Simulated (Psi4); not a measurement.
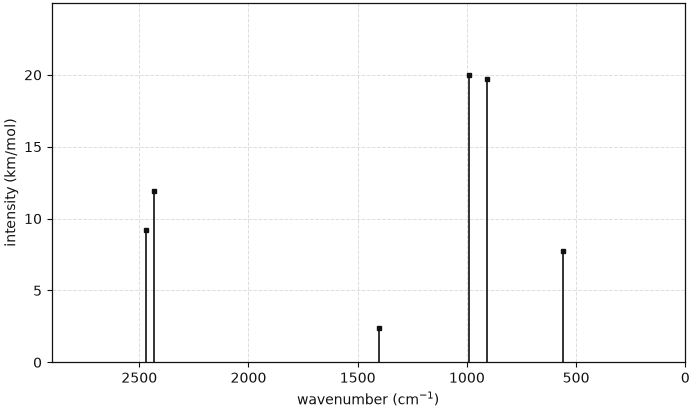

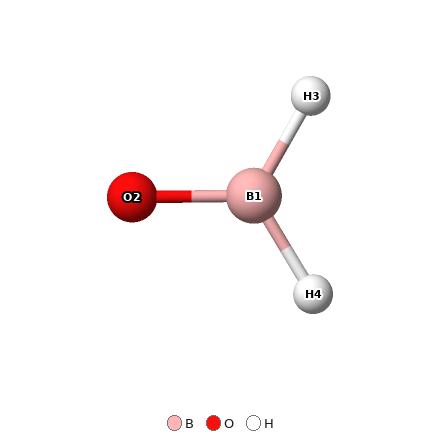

Infrared spectrum of BH₂O, SMILES B[O], doublet. Unscaled harmonic wavenumbers and double-harmonic intensities, B3LYP/def2-TZVP (dispersion D3(BJ)), Psi4 1.11, at a geometry relaxed at this level, isolated molecule.

Q: Which is the highest mode?

A: 2470.1 cm⁻¹ (9.2 km/mol).

Q: List the modes.

A:
| cm⁻¹ | km/mol |
| --- | --- |
| 560.8 | 7.8 |
| 908.8 | 19.7 |
| 989.6 | 20.0 |
| 1404.1 | 2.4 |
| 2431.5 | 11.9 |
| 2470.1 | 9.2 |

The Psi4 run behind this (4 atoms in its input) took 65 s on one thread of AMD EPYC 9R45 (Zen 5). Command: `psi4 -i bh2o.in -o bh2o.out -n 1`. The host was shared, so the time is rough.
